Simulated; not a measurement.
# BHClF: geometry relaxation

The run: geometry relaxation of BHClF. Method and program: RKS B3LYP/def2-SVP.

The input holds or restrains some coordinates. It belongs to a series of runs on one base structure; here: pulled along the bonds that form and break, towards end A.

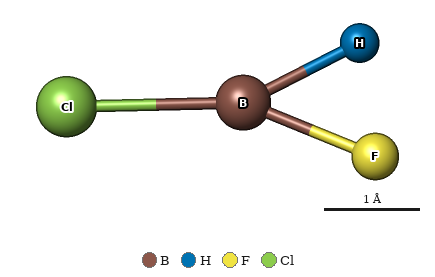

Fig. 1: The input geometry (ball-and-stick view, seen at a tilt). Bond lengths as drawn: B–Cl 1.86 Å, B–F 1.52 Å and B–H 1.39 Å.

**The input**
```yaml
crystal:
  periodic: [false, false, false]
  atoms:
    - { symbol: B, position_ang: [0.0, 0.0, 0.0] }
    - { symbol: H, position_ang: [0.7533, 0.0, 1.1682] }
    - { symbol: F, position_ang: [1.5135, 0.0, 0.1406] }
    - { symbol: Cl, position_ang: [-1.6108, 0.0, -0.93] }
basis:
  gaussian: { orbitals: def2-SVP }
hamiltonian:
  xc: b3lyp
relax:
  f_tol: 0.15
  max_steps: 25
  restrain:
    - { distance: [1, 2], at: 2.12, k: 30.0 }
    - { distance: [0, 1], at: 1.19, k: 30.0 }
    - { distance: [0, 2], at: 1.32, k: 30.0 }
```

Launch command:
```bash
dft run input.yaml --threads 1 --pin off --max-ram 2048MiB --backend cpu --events-out ev --progress --plain --runs-dir out
```

**What the program printed**
```
The last accepted step is kept in [file] (removed where the run ends without a failure and the disk answers)
Engine: dft, aarch64-unknown-linux-gnu
Functional definition: B3LYP
  parameter a0 = 0.2
  parameter ax = 0.72
  parameter ac = 0.81
  exchange = (1 - a0 - ax)*slater_x + ax*b88_x + a0*exact_x
  correlation = (1 - ac)*vwn_rpa_c + ac*lyp_c
532 factors; integrals over basis functions are off by at most 4.5e-4 eV
mean field evaluation 1: about -15921.8234 eV, gradient 2.8e1 eV
mean field evaluation 2: about -15916.1775 eV, gradient 6.5e1 eV
mean field evaluation 4: about -15923.1480 eV, gradient 1.4e0 eV
mean field evaluation 8: about -15923.1534 eV, gradient 2.3e-2 eV
mean field -15923.15337124 eV, -585.1650932919 hartree, gradient 6.5e-5 eV, S^2 0.000000; 0 other end points of the search recorded, 0 dependent functions left out
the calculation of the forces begins
reference -15923.15355031 eV, -585.1650998727 hartree; 16, 16 occupied and 35, 35 virtual orbitals, 532 factors
relax step   1: F+E_penalty+E_count = -15923.15337124 eV  Δ(F+E_penalty+E_count) = +0.000e0 eV  max|allowed force component| = 6.068e0 eV/Å  E_restraint = 11.82892398 eV  max|allowed force component, restraints' pulls added| = 2.692e1 eV/Å  Δτ_max = 0.0000 Å  (25 SCF iters, accepted)
  distance H 1 - F 2 = 1.2782 Å
  distance B 0 - H 1 = 1.3900 Å
  distance B 0 - F 2 = 1.5200 Å
these checks for a lower state are left out or cut short: starts, cluster_reference, orbital_swaps, neighbouring_geometries, increment
532 factors; integrals over basis functions are off by at most 4.3e-4 eV
mean field evaluation 16: about -15924.7013 eV, gradient 1.5e1 eV
mean field -15925.55000613 eV, -585.2531680000 hartree, gradient 1.2e-5 eV, S^2 0.000000; 0 other end points of the search recorded, 0 dependent functions left out
the calculation of the forces begins
reference -15925.55018493 eV, -585.2531745704 hartree; 16, 16 occupied and 35, 35 virtual orbitals, 532 factors
relax step   2: F+E_penalty+E_count = -15925.55000613 eV  Δ(F+E_penalty+E_count) = -2.397e0 eV  max|allowed force component| = 3.959e0 eV/Å  E_restraint = 4.32723032 eV  max|allowed force component, restraints' pulls added| = 1.527e1 eV/Å  Δτ_max = 0.1949 Å  (31 SCF iters, accepted)
  distance H 1 - F 2 = 1.6273 Å
  distance B 0 - H 1 = 1.3019 Å
  distance B 0 - F 2 = 1.5021 Å
these checks for a lower state are left out or cut short: starts, cluster_reference, orbital_swaps, neighbouring_geometries, increment
532 factors; integrals over basis functions are off by at most 3.5e-4 eV
mean field evaluation 32: about -15927.2448 eV, gradient 1.7e-5 eV
mean field -15927.24482771 eV, -585.3154515441 hartree, gradient 1.7e-5 eV, S^2 0.000000; 0 other end points of the search recorded, 0 dependent functions left out
the calculation of the forces begins
reference -15927.24500523 eV, -585.3154580678 hartree; 16, 16 occupied and 35, 35 virtual orbitals, 532 factors
relax step   3: F+E_penalty+E_count = -15927.24482771 eV  Δ(F+E_penalty+E_count) = -1.695e0 eV  max|allowed force component| = 3.542e0 eV/Å  E_restraint = 0.73638980 eV  max|allowed force component, restraints' pulls added| = 6.348e0 eV/Å  Δτ_max = 0.1949 Å  (29 SCF iters, accepted)
  distance H 1 - F 2 = 1.9423 Å
  distance B 0 - H 1 = 1.2649 Å
  distance B 0 - F 2 = 1.4290 Å
these checks for a lower state are left out or cut short: starts, cluster_reference, orbital_swaps, neighbouring_geometries, increment
532 factors; integrals over basis functions are off by at most 3.5e-4 eV
mean field -15928.38148209 eV, -585.3572228222 hartree, gradient 1.6e-5 eV, S^2 0.000000; 0 other end points of the search recorded, 0 dependent functions left out
the calculation of the forces begins
reference -15928.38165444 eV, -585.3572291558 hartree; 16, 16 occupied and 35, 35 virtual orbitals, 532 factors
relax step   4: F+E_penalty+E_count = -15928.38148209 eV  Δ(F+E_penalty+E_count) = -1.137e0 eV  max|allowed force component| = 1.328e0 eV/Å  E_restraint = 0.01764707 eV  max|allowed force component, restraints' pulls added| = 1.506e0 eV/Å  Δτ_max = 0.1956 Å  (26 SCF iters, accepted)
  distance H 1 - F 2 = 2.1250 Å
  distance B 0 - H 1 = 1.2211 Å
  distance B 0 - F 2 = 1.3336 Å
these checks for a lower state are left out or cut short: starts, cluster_reference, orbital_swaps, neighbouring_geometries, increment
532 factors; integrals over basis functions are off by at most 3.5e-4 eV
mean field -15928.48797342 eV, -585.3611363061 hartree, gradient 8.9e-5 eV, S^2 0.000000; 0 other end points of the search recorded, 0 dependent functions left out
the calculation of the forces begins
reference -15928.48814338 eV, -585.3611425522 hartree; 16, 16 occupied and 35, 35 virtual orbitals, 532 factors
relax step   5: F+E_penalty+E_count = -15928.48797342 eV  Δ(F+E_penalty+E_count) = -1.065e-1 eV  max|allowed force component| = 3.203e-1 eV/Å  E_restraint = 0.00397883 eV  max|allowed force component, restraints' pulls added| = 2.634e-1 eV/Å  Δτ_max = 0.0712 Å  (24 SCF iters, accepted)
  distance H 1 - F 2 = 2.1327 Å
  distance B 0 - H 1 = 1.1939 Å
  distance B 0 - F 2 = 1.3106 Å
these checks for a lower state are left out or cut short: starts, cluster_reference, orbital_swaps, neighbouring_geometries, increment
532 factors; integrals over basis functions are off by at most 3.5e-4 eV
mean field -15928.48998979 eV, -585.3612104064 hartree, gradient 7.2e-6 eV, S^2 0.000000; 0 other end points of the search recorded, 0 dependent functions left out
the calculation of the forces begins
reference -15928.49015937 eV, -585.3612166384 hartree; 16, 16 occupied and 35, 35 virtual orbitals, 532 factors
relax step   6: F+E_penalty+E_count = -15928.48998979 eV  Δ(F+E_penalty+E_count) = -2.016e-3 eV  max|allowed force component| = 3.320e-1 eV/Å  E_restraint = 0.00416423 eV  max|allowed force component, restraints' pulls added| = 9.211e-2 eV/Å  Δτ_max = 0.0095 Å  (27 SCF iters, accepted)
  distance H 1 - F 2 = 2.1354 Å
  distance B 0 - H 1 = 1.1881 Å
  distance B 0 - F 2 = 1.3138 Å
532 factors; integrals over basis functions are off by at most 3.5e-4 eV
mean field evaluation 64: about -15928.4900 eV, gradient 5.8e-2 eV
```

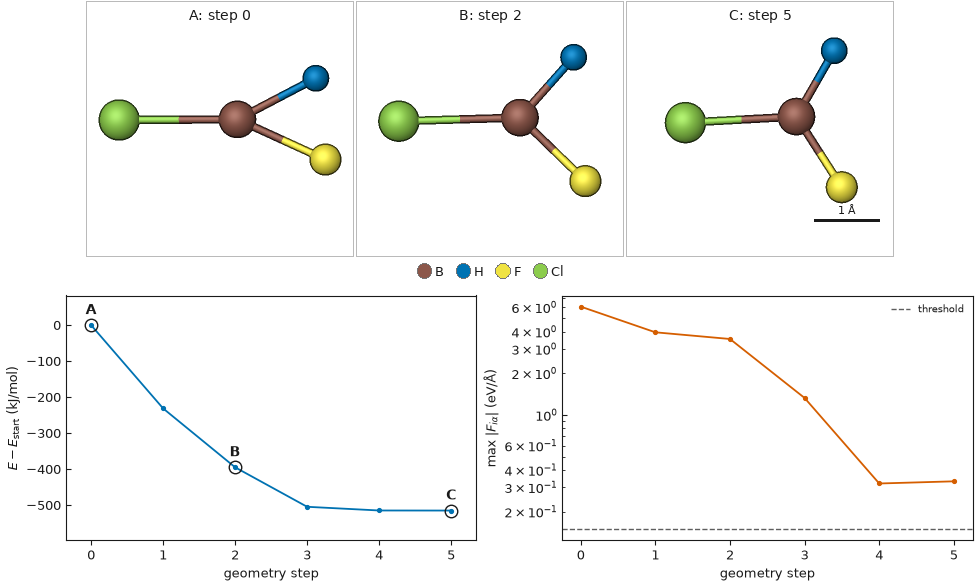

Fig. 2: Frames of the restrained relaxation (ball-and-stick view, seen at a tilt) above the curves, on which the letters mark them (the first geometry is step 0 here and step 1 in the log).

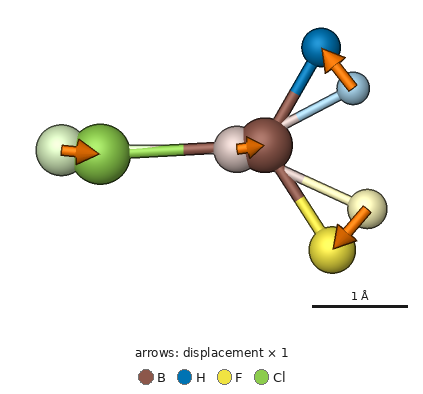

Fig. 3: Start (faint) and end (solid) with the displacements as orange arrows, at true length (ball-and-stick view, seen at a tilt). The two geometries are laid on each other by the best rigid fit. After 5 geometry steps the energy has fallen by 514.9 kJ/mol. The largest force component goes from 6.1 to 0.33 eV/Å. The atom that moves furthest after the best rigid fit is F3 (0.57 Å). By element the largest moves are F 0.57 Å, H 0.55 Å, Cl 0.41 Å, B 0.30 Å. Among the contacts that change: B1–F3 1.520 → 1.314 Å, B1–H2 1.390 → 1.188 Å, B1–Cl4 1.860 → 1.749 Å. Among the angles that change: H2–B1–F3 51.9° → 117.1°, F3–B1–Cl4 155.3° → 119.8°, H2–B1–Cl4 152.8° → 123.1°. (Atoms are counted from 1 in the order of the input.)

```
mean field -15928.48998979 eV, -585.3612104064 hartree, gradient 7.2e-6 eV, S^2 0.000000; 1 other end points of the search recorded, 0 dependent functions left out
the calculation of the forces begins
reference -15928.49015937 eV, -585.3612166384 hartree; 16, 16 occupied and 35, 35 virtual orbitals, 532 factors
Total energy: -15928.49015937 eV, -585.3612166384 hartree
Atom 0 at     0.238059    -0.000000     0.185819 Å, force     0.257481    -0.000000    -0.081473 eV/Å
Atom 1 at     0.241278     0.000000     1.373962 Å, force    -0.239600     0.000000     0.332015 eV/Å
Atom 2 at     1.406051     0.000000    -0.415744 Å, force     0.002706     0.000000    -0.241118 eV/Å
Atom 3 at    -1.229387     0.000000    -0.765238 Å, force    -0.020587     0.000000    -0.009423 eV/Å
Dipole moment:    -0.039955     0.000000     0.113493 e Å
```

**Trajectory as extended XYZ (Å, eV, eV/Å), 6 frames, from step=1 to step=6**
```
4
Properties=species:S:1:pos:R:3:forces:R:3 step=1 energy=-15923.15337
B     0.0000    0.0000    0.0000    0.6035   0.0000   4.3023
H     0.7533    0.0000    1.1682   -5.0116   0.0000   1.6386
F     1.5135    0.0000    0.1406    1.6806   0.0000  -6.0682
Cl   -1.6108    0.0000   -0.9300    2.7275   0.0000   0.1273
4
Properties=species:S:1:pos:R:3:forces:R:3 step=2 energy=-15925.55001
B     0.0566    0.0000    0.0789    3.4119   0.0000   2.2936
H     0.5943    0.0000    1.2646   -3.9585   0.0000   0.3230
F     1.5532    0.0000   -0.0502   -2.4866   0.0000  -3.7915
Cl   -1.5481    0.0000   -0.9145    3.0331   0.0000   1.1749
4
Properties=species:S:1:pos:R:3:forces:R:3 step=3 energy=-15927.24483
B     0.1579    0.0000    0.1214    2.7044   0.0000   0.7999
H     0.4233    0.0000    1.3581   -2.1300   0.0000  -0.6795
F     1.5435    0.0000   -0.2286   -3.5422   0.0000  -1.4471
Cl   -1.4688    0.0000   -0.8721    2.9678   0.0000   1.3266
4
Properties=species:S:1:pos:R:3:forces:R:3 step=4 energy=-15928.38148
B     0.2275    0.0000    0.1814    0.3606   0.0000  -0.2023
H     0.2886    0.0000    1.4010   -0.6308   0.0000  -0.4231
F     1.4326    0.0000   -0.3898   -1.0579   0.0000  -0.1872
Cl   -1.2927    0.0000   -0.8138    1.3281   0.0000   0.8126
4
Properties=species:S:1:pos:R:3:forces:R:3 step=5 energy=-15928.48797
B     0.2379    0.0000    0.1859    0.0535   0.0000   0.0177
H     0.2487    0.0000    1.3798   -0.2914   0.0000   0.1895
F     1.4034    0.0000   -0.4133    0.1070   0.0000  -0.3203
Cl   -1.2340    0.0000   -0.7735    0.1309   0.0000   0.1130
4
Properties=species:S:1:pos:R:3:forces:R:3 step=6 energy=-15928.48999
B     0.2381    0.0000    0.1858    0.2575   0.0000  -0.0815
H     0.2413    0.0000    1.3740   -0.2396   0.0000   0.3320
F     1.4061    0.0000   -0.4157    0.0027   0.0000  -0.2411
Cl   -1.2294    0.0000   -0.7652   -0.0206   0.0000  -0.0094
```

**Key numbers**

| quantity | value |
| --- | --- |
| outcome | converged under the restraints of the input |
| total energy | −15928.4902 eV |
| mean-field energy | −15928.4902 eV |
| largest force (length of the vector) at the end, held atoms and coordinates included | 0.409 eV/Å |
| hardware | 1 thread of Arm Neoverse V1, 24 GiB of memory available, shared host |
| wall time | 8.9 s |
| peak memory | 0.12 GiB |
